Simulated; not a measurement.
# Mo(100) with 4 layers of random Mo-Al, 2x2: scattering by chemical disorder

How strongly does chemical disorder scatter in Mo(100) with 4 layers of random Mo-Al, 2x2?

Calculated with an electronic-structure code; plane-wave DFT, PBE, PAW files; ballistic transport by layer matching (Landauer), zero bias; PAW set soft_1.

**1. The starting structure**

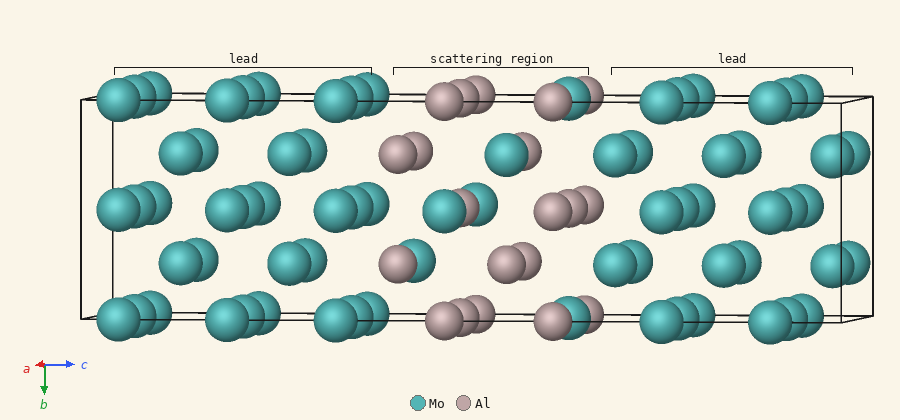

Start, viewed from the side, with the c axis across the page; molybdenum teal, aluminium light grey. Some periodic images of atoms are drawn too.

The cell holds 56 atoms: 44 Mo and 12 Al. Cell: a = 6.294 Å, b = 6.294 Å, c = 22.029 Å, α = 90.0°, β = 90.0°, γ = 90.0°. It derives from Mo. Regions: lead, 40 atoms (40 Mo); scattering region, 16 atoms (12 Al and 4 Mo). The structure is stacked along c, and the current runs across the ab planes.

**2. With 4 alloy layers**

In 4 layers a share of 0.75 of the sites is given to Al at random. The layers about the cell's end stay perfect and serve as the lead. Energies from -0.05 to 0.05 eV in steps of 0.05 eV are too few for the program's thermal sum, so it prints no conductance; for a metal the transmission near the Fermi level serves, at a fraction of the cost.

input.yaml

```yaml
crystal:
  lattice:
    - [6.294, 0.0, 0.0]
    - [0.0, 6.294, 0.0]
    - [0.0, 0.0, 22.029]
  atoms:
    - { symbol: Mo, position: [0.0, 0.0, 0.0357142857] }
    - { symbol: Mo, position: [0.0, 0.5, 0.0357142857] }
    - { symbol: Mo, position: [0.5, 0.0, 0.0357142857] }
    - { symbol: Mo, position: [0.5, 0.5, 0.0357142857] }
    - { symbol: Mo, position: [0.25, 0.25, 0.1071428571] }
    - { symbol: Mo, position: [0.25, 0.75, 0.1071428571] }
    - { symbol: Mo, position: [0.75, 0.25, 0.1071428571] }
    - { symbol: Mo, position: [0.75, 0.75, 0.1071428571] }
    - { symbol: Mo, position: [0.0, 0.0, 0.1785714286] }
    - { symbol: Mo, position: [0.0, 0.5, 0.1785714286] }
    - { symbol: Mo, position: [0.5, 0.0, 0.1785714286] }
    - { symbol: Mo, position: [0.5, 0.5, 0.1785714286] }
    - { symbol: Mo, position: [0.25, 0.25, 0.25] }
    - { symbol: Mo, position: [0.25, 0.75, 0.25] }
    - { symbol: Mo, position: [0.75, 0.25, 0.25] }
    - { symbol: Mo, position: [0.75, 0.75, 0.25] }
    - { symbol: Mo, position: [0.0, 0.0, 0.3214285714] }
    - { symbol: Mo, position: [0.0, 0.5, 0.3214285714] }
    - { symbol: Mo, position: [0.5, 0.0, 0.3214285714] }
    - { symbol: Mo, position: [0.5, 0.5, 0.3214285714] }
    - { symbol: Al, position: [0.25, 0.25, 0.3928571429] }
    - { symbol: Mo, position: [0.25, 0.75, 0.3928571429] }
    - { symbol: Al, position: [0.75, 0.25, 0.3928571429] }
    - { symbol: Al, position: [0.75, 0.75, 0.3928571429] }
    - { symbol: Al, position: [0.0, 0.0, 0.4642857143] }
    - { symbol: Mo, position: [0.0, 0.5, 0.4642857143] }
    - { symbol: Al, position: [0.5, 0.0, 0.4642857143] }
    - { symbol: Al, position: [0.5, 0.5, 0.4642857143] }
    - { symbol: Al, position: [0.25, 0.25, 0.5357142857] }
    - { symbol: Al, position: [0.25, 0.75, 0.5357142857] }
    - { symbol: Mo, position: [0.75, 0.25, 0.5357142857] }
    - { symbol: Al, position: [0.75, 0.75, 0.5357142857] }
    - { symbol: Al, position: [0.0, 0.0, 0.6071428571] }
    - { symbol: Al, position: [0.0, 0.5, 0.6071428571] }
    - { symbol: Mo, position: [0.5, 0.0, 0.6071428571] }
    - { symbol: Al, position: [0.5, 0.5, 0.6071428571] }
    - { symbol: Mo, position: [0.25, 0.25, 0.6785714286] }
    - { symbol: Mo, position: [0.25, 0.75, 0.6785714286] }
    - { symbol: Mo, position: [0.75, 0.25, 0.6785714286] }
    - { symbol: Mo, position: [0.75, 0.75, 0.6785714286] }
    - { symbol: Mo, position: [0.0, 0.0, 0.75] }
    - { symbol: Mo, position: [0.0, 0.5, 0.75] }
    - { symbol: Mo, position: [0.5, 0.0, 0.75] }
    - { symbol: Mo, position: [0.5, 0.5, 0.75] }
    - { symbol: Mo, position: [0.25, 0.25, 0.8214285714] }
    - { symbol: Mo, position: [0.25, 0.75, 0.8214285714] }
    - { symbol: Mo, position: [0.75, 0.25, 0.8214285714] }
    - { symbol: Mo, position: [0.75, 0.75, 0.8214285714] }
    - { symbol: Mo, position: [0.0, 0.0, 0.8928571429] }
    - { symbol: Mo, position: [0.0, 0.5, 0.8928571429] }
    - { symbol: Mo, position: [0.5, 0.0, 0.8928571429] }
    - { symbol: Mo, position: [0.5, 0.5, 0.8928571429] }
    - { symbol: Mo, position: [0.25, 0.25, 0.9642857143] }
    - { symbol: Mo, position: [0.25, 0.75, 0.9642857143] }
    - { symbol: Mo, position: [0.75, 0.25, 0.9642857143] }
    - { symbol: Mo, position: [0.75, 0.75, 0.9642857143] }
kpoints:
  mp_grid: { grid: [4, 4, 1] }
hamiltonian:
  xc: pbe
  pseudopotentials: { kind: paw, paw: { folder: soft_1 } }
scf:
  occupations: { method: fermi_dirac, width: 0.1 }
output:
  transmission: { leads: [[0, 4]], kmesh: [8, 8], e_range: [-0.05, 0.05], de: 0.05 }
  write_potential: true
  write_density: true
  volumetric_format: npy
```

Launch:

```sh
dft run input.yaml --threads 4 --pin off --max-ram 15360MiB --backend cpu --events-out ev --progress --plain --runs-dir out
```

Numbers of over 12 decimals in the logs are rounded to 6 here.

Log:

```text
Engine: dft, aarch64-unknown-linux-gnu
Pseudopotentials: kind: paw
Pseudopotential: Mo, paw, valence charge 14, recommended cutoff 420 eV (normal), soft_1/Mo.paw
Pseudopotential: Al, paw, valence charge 3, recommended cutoff 420 eV (normal), soft_1/Al.paw
Functional definition: PBE
  parameter kappa = 0.804
  parameter beta = 0.066725
  exchange = pbe_x(kappa = kappa, mu = beta*pi^2/3)
  correlation = pbe_c(beta = beta)
Crystal: 56 atoms, lattice volume = 872.666 Å³
Basis set: ecut = 420 eV, 17109 PW (Γ)
Bands: 392, of which v1, the nominal top of the filled ones, is band 326 counted from 1 (325 counted from 0)
Symmetry: 4 space group operations
Space group: C2/m (ITA 12), of the structure as read, at distance tolerance 9.6e-5 Å
k-points: 7 of 16
Non-local potential: Mo, projectors of the file, l = 0: 3, l = 1: 2, l = 2: 2, l = 3: 1
Non-local potential: Al, projectors of the file, l = 0: 2, l = 1: 2, l = 2: 1
PAW form: soft (Blöchl's): semilocal exchange-correlation on the pseudo side does not see the compensation charge
PAW one-centre angular grid: Mo, 590 points (default); XC on 64 Gauss nodes
PAW one-centre angular grid: Al, 110 points (default); XC on 64 Gauss nodes
Initial density: superposition of atomic densities (chi_scale 0.1, normalization cell, long waves of neutral atoms (reshape's long-wave potential 5.10 eV rms, cloud 2.75 Å wide))
Initial wavefunctions: pseudopotential atomic-orbital guess
Functional: x = pbe(κ = 0.804, μ = 0.219515), c = pbe(β = 0.066725)
SCF iter   1: F=—  HF=-224552.046383 eV  |F-HF|=—  |Δ(HF+E_count)|=         —  Δρ=1.01e-1  dr2=1.92e2  ethr=3.10e-3  ⟨swp⟩=6.4  Hψ=10037  notcnv=0
preconditioner: auto → Kerker (q_TF=auto, 2.599 Å⁻¹)  [metal: Δε(μ)=0.033 eV  Ē_g=4.800 eV  σ=0.100 eV  W_gap=0.08  n_scr=262 (ndim 8)  ℏωp=21.8 eV  f_vac=0.000  D(μ)=28.66/eV (n_scr^D=220)]
SCF iter   2: F=—  HF=-224527.075723 eV  |F-HF|=—  |Δ(HF+E_count)|=    2.50e1  Δρ=5.46e-2  dr2=5.74e1  ethr=3.10e-3  ⟨swp⟩=2.6  Hψ=5550  notcnv=0
SCF iter   3: F=—  HF=-224519.026699 eV  |F-HF|=—  |Δ(HF+E_count)|=    8.05e0  Δρ=7.62e-3  dr2=6.56e-1  ethr=3.10e-3  ⟨swp⟩=3.7  Hψ=8120  notcnv=0
SCF iter   4: F=—  HF=-224519.038628 eV  |F-HF|=—  |Δ(HF+E_count)|=   1.19e-2  Δρ=1.10e-3  dr2=2.49e-2  ethr=1.01e-4  ⟨swp⟩=1.6  Hψ=3051  notcnv=0
SCF iter   5: F=—  HF=-224519.037649 eV  |F-HF|=—  |Δ(HF+E_count)|=   9.78e-4  Δρ=3.03e-4  dr2=1.65e-3  ethr=3.82e-6  ⟨swp⟩=2.3  Hψ=3921  notcnv=0
SCF iter   6: F=—  HF=-224519.037427 eV  |F-HF|=—  |Δ(HF+E_count)|=   2.22e-4  Δρ=7.04e-5  dr2=1.13e-4  ethr=2.53e-7  ⟨swp⟩=2.0  Hψ=3506  notcnv=0
SCF iter   7: F=—  HF=-224519.037419 eV  |F-HF|=—  |Δ(HF+E_count)|=   7.62e-6  Δρ=1.56e-5  dr2=6.81e-6  ethr=1.73e-8  ⟨swp⟩=2.0  Hψ=3879  notcnv=0
SCF iter   8: F=—  HF=-224519.036714 eV  |F-HF|=—  |Δ(HF+E_count)|=   7.05e-4  Δρ=3.06e-6  dr2=8.33e-7  ethr=1.04e-9  ⟨swp⟩=1.6  Hψ=2762  notcnv=0
SCF iter   9: F=-224519.036714 eV  HF=-224519.036714 eV  |F-HF|=6.71e-8  |Δ(HF+E_count)|=   3.54e-8  Δρ=1.13e-6  dr2=7.08e-8  ethr=1.53e-11  ⟨swp⟩=5.4  Hψ=7821  notcnv=0
SCF 1 converged in 9 iterations: F = -224519.036714 eV  dr2 = 7.08e-8
  greatest PAW one-centre occupation: 0.999 electrons in one spin orbital (limit 2), on the Mo atom at site 46 (counted from 0), in its partial waves of l = 0
transmission: 90 of 882 steps passed
transmission: 177 of 882 steps passed
[...]
transmission: 882 of 882 steps passed
SCF converged after 9 iterations
Free energy (F): -224519.036714 eV
Harris-Foulkes:  -224519.036714 eV  (|F-HF|=6.71e-8)
Internal energy: -224517.906142 eV  (E = F + TS)
E sigma→0 (E₀):  -224518.471428 eV
Entropy (-TS):   -1.130572 eV (-20.189 meV/atom)
Fermi energy:    18.337441 eV
--- Per-component energies (eV) ---
  E_band       = -3556.128719
  E_kinetic    = 18863.394999
  E_local      = -112786.584794  (includes V_loc(G=0)·N_el)
  E_nonlocal   = 6644.371036
  E_hartree    = 50413.332706
  E_xc         = -8215.913909
  E_vxc        = -10030.024498  (∫ρ·V_xc dr)
  E_paw        = -146956.039621  (= ΣΔE_a)
  E_vpaw       = -7074.052909  (= ΣTr[D̂ρ^β])
  E_aug_tail   = 0.002190  (compensation charges beyond the density's cutoff)
  E_ewald      = -32480.468750
  E_smearing   = -1.130572  (= −TS)
  E_closure    = 0.000000  (closes the sum)
  Σ components = -224519.036714   (vs F -224519.036714, Δ=0.00e0)
--- Band table (eV; the first three rows and the last of 7) ---
  k-point 0: bands = [... 322 lower, 18.2077, 18.2698, 18.3273, 18.3407, 18.3878, 18.6473, 18.6675, 18.6863, ... 62 higher]
  k-point 1: bands = [... 322 lower, 18.2934, 18.3087, 18.3292, 18.3450, 18.3592, 18.3807, 18.4125, 18.4439, ... 62 higher]
  k-point 2: bands = [... 322 lower, 18.1555, 18.1730, 18.1954, 18.3291, 18.5047, 18.5360, 18.5404, 18.6628, ... 62 higher]
  k-point 6: bands = [... 322 lower, 17.8348, 18.0574, 18.0718, 18.1246, 18.2158, 18.4356, 18.5430, 18.6980, ... 62 higher]
--- Transmission ---
  basis      : 349 plane waves across, 42 finite elements along
  points     : 21, standing for a mesh of 8 x 8
  energies   : 3 from -0.050000 to 0.050000 eV about the Fermi level, 0.050000 eV apart; the leads are filled to 0.000000 eV, and channels, transmission and decay are at 0.000000 eV
  crystal 0  : Mo4, at the sites [0, 4], period 1.5735 Å, over 15.73 Å; its Hamiltonian steps by up to 17.0 meV
    offset         : up to 0.0000 Å between an atom of the period and one for which it stands
    channels       : 6.593750e0 a spin
    conductance    : none, the energies end too early or step too widely for 300 K: set another output.transmission.e_range or a lower de, or, where they end at an eighth of basis.ecutwfc, a higher one
    slowest decay  : 0.0432 /Å at (0.5000, 0.3750)
  junction   : crystal 0 to crystal 0, 0.70 to 21.15 Å
    transmission   : 1.319008e0 a spin
    conductance    : none, the energies end too early or step too widely for 300 K: set another output.transmission.e_range or a lower de, or, where they end at an eighth of basis.ecutwfc, a higher one
```

The job ended after 8.2 min (4 threads of Arm Neoverse V1, shared host; peak memory 6.6 GiB).

This step gave:

```yaml
free_energy: -224519.0367 eV
energy_at_zero_smearing: -224518.4714 eV
fermi_energy: 18.34 eV
cell_area: 39.61 Å²
transmission_per_spin_nearest_the_fermi_level: 1.319
open_channels_per_spin_nearest_the_fermi_level: 6.594
step_of_the_lead_s_potential: 17 meV
```

Per spin. Transmission, zone mean against energy, zero at the Fermi level:

```csv
energy (eV),"transmission, zone mean"
-0.0500,1.32
0.0000,1.32
0.0500,1.33
```

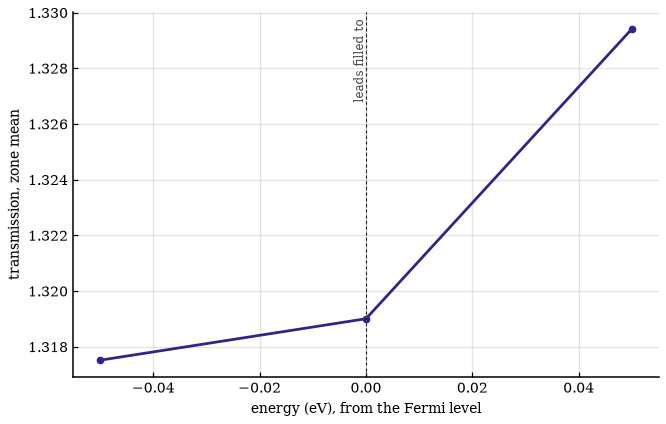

Transmission, zone mean against energy.

Per spin. The open channels, zone mean, lead by energy, zero at the Fermi level:

```csv
energy (eV),"open channels, zone mean, lead"
-0.0500,6.66
0.0000,6.59
0.0500,6.78
```

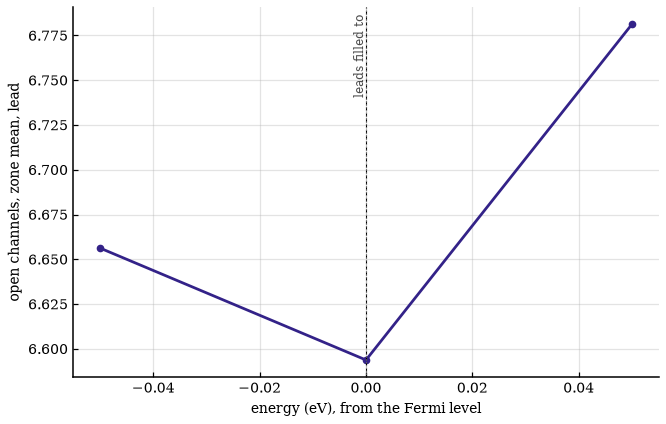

Open channels, zone mean, lead, plotted against energy.

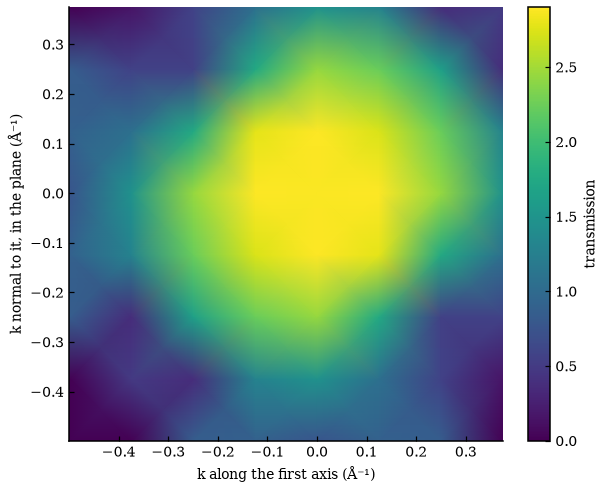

Transmission over k1 and k2. At 0.0000 eV from the Fermi level.

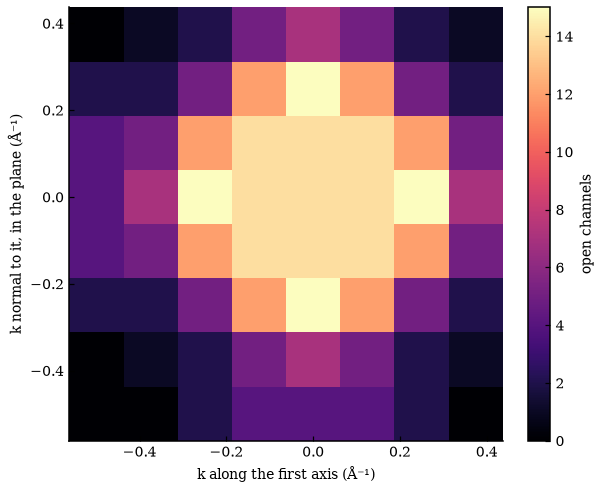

Open channels over k1 and k2. At 0.0000 eV from the Fermi level.

Over the solved energies the transmission per spin lies between 1.32 and 1.33, out of 6.68 channels of the lead on average (up to 6.78).

[end of part 1 of 2]

[Logs are printed without paths, hosts, clocks, repeated set-up lines and the standing remarks that a program may print on its own settings, such as how far it seeks lower states.]

[Hosts, paths, dates, database ids (printed as entryN), source tags and the programs' standing remarks are cut or masked in the printed files.]
